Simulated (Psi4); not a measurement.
# BSiH3 (SMILES B[SiH]) at 4 levels

Aim: a comparison of 4 runs (UBLYP/6-31+G*, OLCCD/DZVP, UMP3/6-311++G(2d,2p)) of BSiH3. 

The results are computed with Psi4 1.11.

2 further runs of the same task are left out: 2 set aside as unsound or not needed.

**1. The structure to begin with**

BSiH3: 5 atoms, total charge 0, spin state triplet. SMILES: `B[SiH]`. The shape is that of a GFN2-xTB optimisation.

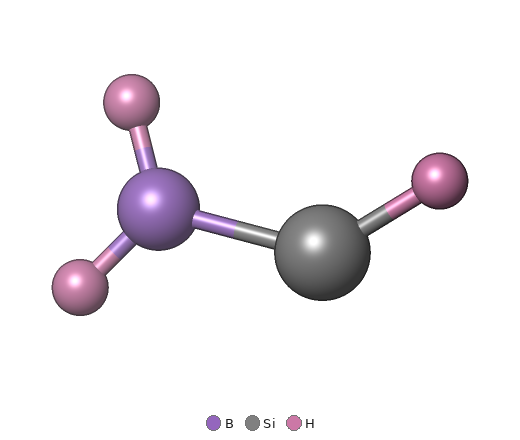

The structure, seen from a chosen angle (boron purple, silicon grey, hydrogen pink).

**2. The energy at UBLYP/6-31+G(d) (spherical functions) (run 1)**

Contents of input.inp:

```
memory 1600 mb

molecule {
  0 3
  B
  Si 1 1.878293
  H 1 1.178883 2 120.64458
  H 1 1.176037 3 118.37657 2 -179.89555
  H 2 1.475626 1 134.89801 4 179.93563
  symmetry c1
}

set globals {
  reference uks
  puream true
  e_convergence 1e-09
  d_convergence 1e-08
  scf_type pk
  dft_radial_points 99
  dft_spherical_points 590
  maxiter 200
}

E, wfn = energy('blyp/6-31+G*', return_wfn=True)
oeprop(wfn, 'WIBERG_LOWDIN_INDICES', 'QUADRUPOLE', 'MULLIKEN_CHARGES')
```

Command:

```sh
$ psi4 -n 1 input.inp input.out
```

input.out:

```text
[...]
  Running in c1 symmetry.
[...]
  Nuclear repulsion =   36.160538689784410
[...]
  Multiplicity = 3
[...]
  Nalpha       = 12
  Nbeta        = 10
[...]
    Number of basis functions: 46
[...]
   @UKS iter   1:  -315.68840431397263   -2.05103e-01   1.27238e-02 ADIIS/DIIS
[...]
   @UKS iter  12:  -315.97995283420471   -6.42331e-12   9.19922e-09 DIIS
[...]
   @S^2 Observed:                2.001921788E+00
[...]
    Orbital Energies [Eh]
    ---------------------
    Alpha Occupied:
       1A    -65.491120     2A     -6.534474     3A     -5.074955
       4A     -3.497400     5A     -3.495207     6A     -3.489371
       7A     -0.505206     8A     -0.418746     9A     -0.319209
      10A     -0.299694    11A     -0.200781    12A     -0.188669
    Alpha Virtual:
      13A     -0.072517    14A     -0.010108    15A      0.000499
      16A      0.029245    17A      0.032515    18A      0.036641
      19A      0.047786    20A      0.057921    21A      0.073305
      22A      0.092903    23A      0.122975    24A      0.169820
      25A      0.231032    26A      0.318801    27A      0.328403
[...]
  @UKS Final Energy:  -315.97995283420471
   => Energetics <=
    Nuclear Repulsion Energy =             36.1605386897844099
    One-Electron Energy =                -507.1400685730251894
    Two-Electron Energy =                 181.0095987444603907
    DFT Exchange-Correlation Energy =     -26.0100216954242889
    Empirical Dispersion Energy =           0.0000000000000000
    VV10 Nonlocal Energy =                  0.0000000000000000
    Total Energy =                       -315.9799528342047097
[...]
 Multipole Moments:
 ------------------------------------------------------------------------------------
     Multipole            Electronic (a.u.)      Nuclear  (a.u.)        Total (a.u.)
 ------------------------------------------------------------------------------------
 L = 1.  Multiply by 2.5417464519 to convert [e a0] to [Debye]
 Dipole X            :         -0.0012697            0.0009862           -0.0002835
 Dipole Y            :         -0.8190444            0.9380826            0.1190382
 Dipole Z            :          1.0840839           -0.7822144            0.3018695
 Magnitude           :                                                    0.3244925
 L = 2.  Multiply by 1.3450342976 to convert [e a0^2] to [Debye ang]
 Quadrupole XX       :        -15.6523682            0.0000147          -15.6523535
 Quadrupole XY       :          0.0105784           -0.0098544            0.0007240
[...]
  Mulliken Charges: (a.u.)
   Center  Symbol    Alpha    Beta     Spin     Total
       1     B     2.83354  2.40017  0.43337 -0.23371
       2    SI     7.68453  6.15209  1.53244  0.16337
       3     H     0.48760  0.46204  0.02555  0.05036
       4     H     0.46465  0.48597 -0.02133  0.04938
       5     H     0.52969  0.49972  0.02997 -0.02941
   Total alpha = 12.00000, Total beta = 10.00000, Total charge = -0.00000
  Wiberg Bond Indices using Orthogonal Lowdin Orbitals:
  Total Bond Index:
[...]
```

Run time: 10 s. Hardware: 1 thread of AMD EPYC 7B13 (Zen 3), shared host; peak memory 0.58 GiB.

**3. The energy at OLCCD/DZVP (fitted SCF) (run 2)**

Contents of calc.inp:

```
memory 1600 mb

molecule {
  0 3
  B     -0.206730    -0.708170     0.126670
  Si     0.760780     0.829450    -0.350440
  H     -1.303690    -0.620750     0.549520
  H      0.263590    -1.779740     0.010050
  H      0.486040     2.279200    -0.335800
}

set {
  basis DZVP
  reference uhf
  scf_type df
  cc_type conv
}

e_tot = energy('olccd')
print_variables()
```

Command:

```sh
$ psi4 calc.inp calc.out -n 1
```

calc.out:

```text
[...]
  Running in c1 symmetry.
[...]
  Nuclear repulsion =   36.160537721189336
[...]
  Multiplicity = 3
[...]
  Nalpha       = 12
  Nbeta        = 10
[...]
    Number of basis functions: 38
[...]
   @DF-UHF iter   1:  -315.15166714111990   -7.78045e-01   5.20567e-03 ADIIS/DIIS
[...]
   @DF-UHF iter  14:  -315.20570377406409   -6.82121e-13   3.99352e-09 DIIS
[...]
   @S^2 Observed:                2.008421893E+00
[...]
    Orbital Energies [Eh]
    ---------------------
    Alpha Occupied:
       1A    -68.796289     2A     -7.613315     3A     -6.140541
       4A     -4.260120     5A     -4.259670     6A     -4.249923
       7A     -0.773768     8A     -0.645080     9A     -0.516189
      10A     -0.472831    11A     -0.340718    12A     -0.320699
    Alpha Virtual:
      13A      0.062230    14A      0.128116    15A      0.167623
      16A      0.218406    17A      0.245295    18A      0.266503
      19A      0.280670    20A      0.332819    21A      0.366197
      22A      0.395271    23A      0.459377    24A      0.528336
      25A      0.660095    26A      0.727494    27A      0.745523
[...]
  @DF-UHF Final Energy:  -315.20570377406409
   => Energetics <=
    Nuclear Repulsion Energy =             36.1605377211893355
    One-Electron Energy =                -506.8495290141681835
    Two-Electron Energy =                 155.4832875189148069
    Total Energy =                       -315.2057037740640908
  UHF NO Occupations:
  HONO-2 :   10  A 1.9961951
  HONO-1 :   11  A 1.0000000
[...]
 Multipole Moments:
 ------------------------------------------------------------------------------------
     Multipole            Electronic (a.u.)      Nuclear  (a.u.)        Total (a.u.)
 ------------------------------------------------------------------------------------
 L = 1.  Multiply by 2.5417464519 to convert [e a0] to [Debye]
 Dipole X            :          1.1616043           -1.1315862            0.0300181
 Dipole Y            :          0.2581433           -0.1045807            0.1535625
 Dipole Z            :         -0.4688770            0.4477001           -0.0211769
 Magnitude           :                                                    0.1578955
[...]
	SCS-MP2 Total Energy (a.u.)        :  -315.34330967291396
	SOS-MP2 Total Energy (a.u.)        :  -315.34481298756702
	SCSN-MP2 Total Energy (a.u.)       :  -315.25426195506458
[...]
	SOS-PI-MP2 Total Energy (a.u.)     :  -315.35551422216992
[...]
	MP2 Total Energy (a.u.)            :  -315.34030304360800
[...]
```

Wall time 9.6 s (1 thread of AMD EPYC 7B13 (Zen 3), shared host); peak memory 0.2 GiB.

**4. The energy at UMP3/6-311++G(2d,2p) (DKH2, density fitting for correlation) (run 3)**

Contents of bh3si.inp:

```
memory 1.6 GB

molecule {
  0 3
  B     -0.206730    -0.708170     0.126670
  Si     0.760780     0.829450    -0.350440
  H     -1.303690    -0.620750     0.549520
  H      0.263590    -1.779740     0.010050
  H      0.486040     2.279200    -0.335800
}

set {
  basis         6-311++G(2d,2p)
  reference     uhf
  scf_type      pk
  freeze_core   true
  mp_type       df
  e_convergence 1e-11
  relativistic  dkh
  dkh_order     2
}

e, wfn = energy("mp3", return_wfn=True)
print_variables()
```

Command:

```sh
$ psi4 -i bh3si.inp -o bh3si.out -n 1
```

bh3si.out:

```text
[...]
  Running in c1 symmetry.
[...]
  Nuclear repulsion =   36.160537721189336
[...]
  Multiplicity = 3
[...]
  Nalpha       = 12
  Nbeta        = 10
[...]
    Number of basis functions: 92
[...]
   @UHF iter   1:  -315.75548472815274   -7.99323e-01   3.21333e-03 DIIS/ADIIS
[...]
   @UHF iter  14:  -315.83040884535660   -6.25278e-12   5.58589e-09 DIIS
[...]
   @S^2 Observed:                2.010288980E+00
[...]
    Orbital Energies [Eh]
    ---------------------
    Alpha Occupied:
       1A    -68.917925     2A     -7.606391     3A     -6.164072
       4A     -4.247987     5A     -4.247868     6A     -4.237728
       7A     -0.773624     8A     -0.644467     9A     -0.513467
      10A     -0.472561    11A     -0.342002    12A     -0.322259
    Alpha Virtual:
      13A      0.050383    14A      0.058385    15A      0.067255
      16A      0.076490    17A      0.082445    18A      0.095930
      19A      0.096828    20A      0.103593    21A      0.123022
      22A      0.139560    23A      0.142278    24A      0.154200
      25A      0.193438    26A      0.230316    27A      0.299531
[...]
  @UHF Final Energy:  -315.83040884535660
   => Energetics <=
    Nuclear Repulsion Energy =             36.1605377211893355
    One-Electron Energy =                -507.8977594124560824
    Two-Electron Energy =                 155.9068128459101672
    Total Energy =                       -315.8304088453566010
  UHF NO Occupations:
  HONO-2 :   10  A 1.9956137
  HONO-1 :   11  A 1.0000000
[...]
 Multipole Moments:
 ------------------------------------------------------------------------------------
     Multipole            Electronic (a.u.)      Nuclear  (a.u.)        Total (a.u.)
 ------------------------------------------------------------------------------------
 L = 1.  Multiply by 2.5417464519 to convert [e a0] to [Debye]
 Dipole X            :          1.1664149           -1.1315862            0.0348287
 Dipole Y            :          0.3170500           -0.1045807            0.2124693
 Dipole Z            :         -0.4745708            0.4477001           -0.0268707
 Magnitude           :                                                    0.2169752
[...]
	DF-SCS-MP2 Total Energy (a.u.)     :  -316.00456034002752
	DF-SOS-MP2 Total Energy (a.u.)     :  -316.00777936071074
	DF-SCS(N)-MP2 Total Energy (a.u.)  :  -315.88545213315456
[...]
	DF-MP2 Total Energy (a.u.)         :  -315.99812229866109
[...]
	DF-MP3 Total Energy (a.u.)         :  -316.02683110693994
[...]
```

Run time: 7.2 s. Hardware: 1 thread of AMD EPYC 7B13 (Zen 3), shared host; peak memory 0.33 GiB.

**5. A single-point energy at UMP3/6-311++G(2d,2p) (density fitting for correlation) (run 4)**

Contents of calc.dat:

```
memory 1600 MB

molecule system {
  0 3
  B     -0.39066308    -1.33824735     0.23937161
  Si     1.43766584     1.56743333    -0.66223562
  H     -2.46361705    -1.17304749     1.03844230
  H      0.49811291    -3.36322117     0.01899175
  H      0.91848249     4.30706378    -0.63457003
  units bohr
}

set globals {
  basis       6-311++G(2d,2p)
  reference   uhf
  scf_type    pk
  freeze_core true
  mp_type     df
}

energy('mp3')
```

Command:

```sh
$ psi4 -i calc.dat -o calc.out -n 1
```

calc.out:

```text
[...]
  Running in c1 symmetry.
[...]
  Nuclear repulsion =   36.160537776294099
[...]
  Multiplicity = 3
[...]
  Nalpha       = 12
  Nbeta        = 10
[...]
    Number of basis functions: 92
[...]
   @UHF iter   1:  -315.20399959485826   -7.80453e-01   3.08043e-03 ADIIS/DIIS
[...]
   @UHF iter  14:  -315.27883093341671   -5.96856e-12   5.35798e-09 DIIS
[...]
   @S^2 Observed:                2.010371901E+00
[...]
    Orbital Energies [Eh]
    ---------------------
    Alpha Occupied:
       1A    -68.788973     2A     -7.604900     3A     -6.139173
       4A     -4.249945     5A     -4.249797     6A     -4.239676
       7A     -0.772631     8A     -0.643902     9A     -0.513475
      10A     -0.472619    11A     -0.342193    12A     -0.322567
    Alpha Virtual:
      13A      0.050361    14A      0.058474    15A      0.067267
      16A      0.076488    17A      0.082430    18A      0.095923
      19A      0.096808    20A      0.103589    21A      0.123029
      22A      0.139554    23A      0.142271    24A      0.154159
      25A      0.193679    26A      0.230233    27A      0.299532
[...]
  @UHF Final Energy:  -315.27883093341671
   => Energetics <=
    Nuclear Repulsion Energy =             36.1605377762940989
    One-Electron Energy =                -507.0953196670026273
    Two-Electron Energy =                 155.6559509572917932
    Total Energy =                       -315.2788309334167138
  UHF NO Occupations:
  HONO-2 :   10  A 1.9955683
  HONO-1 :   11  A 1.0000000
[...]
 Multipole Moments:
 ------------------------------------------------------------------------------------
     Multipole            Electronic (a.u.)      Nuclear  (a.u.)        Total (a.u.)
 ------------------------------------------------------------------------------------
 L = 1.  Multiply by 2.5417464519 to convert [e a0] to [Debye]
 Dipole X            :          1.1659792           -1.1315862            0.0343930
 Dipole Y            :          0.3175505           -0.1045807            0.2129697
 Dipole Z            :         -0.4744299            0.4477001           -0.0267298
 Magnitude           :                                                    0.2173786
[...]
	DF-SCS-MP2 Total Energy (a.u.)     :  -315.45283316115245
	DF-SOS-MP2 Total Energy (a.u.)     :  -315.45605154493040
	DF-SCS(N)-MP2 Total Energy (a.u.)  :  -315.33381670005349
[...]
	DF-MP2 Total Energy (a.u.)         :  -315.44639639359673
[...]
	DF-MP3 Total Energy (a.u.)         :  -315.47510399788058
[...]
```

Wall time 7.5 s (1 thread of AMD EPYC 7B13 (Zen 3), shared host); peak memory 0.32 GiB.

**6. All runs side by side**

```tsv
run	level	integrals	integral approximation	energy (Eh)	HOMO energy (eV)	LUMO energy (eV)	⟨S²⟩	wall time
1	UBLYP/6-31+G* (spherical functions)	pk	none	-315.979953	-5.13	-4.25	2.002	10 s
2	OLCCD/DZVP (fitted SCF)	df	program's default	-315.377909	-8.73	0.36	2.008	9.6 s
3	UMP3/6-311++G(2d,2p) (DKH2, density fitting for correlation)	pk	none	-316.026831	-8.77	0.24	2.010	7.2 s
4	UMP3/6-311++G(2d,2p) (density fitting for correlation)	pk	none	-315.475104	-8.78	0.23	2.010	7.5 s
```

**7. Summary of results**

```
                                                         quantity          value
                                              run 4: total energy  -315.47510 Eh
run 4: HOMO energy (Hartree–Fock orbitals) (highest over α and β)       -8.78 eV
 run 4: LUMO energy (Hartree–Fock orbitals) (lowest over α and β)        0.23 eV
               run 4: correlation energy (6 core orbitals frozen)     -196.3 mEh
                         run 4: ⟨S²⟩ of the reference determinant          2.010
```

**Reading.** Some runs of one species differ in core potentials or relativity; totals across that change don't compare. All runs together took 35 s, the longest 10 s.
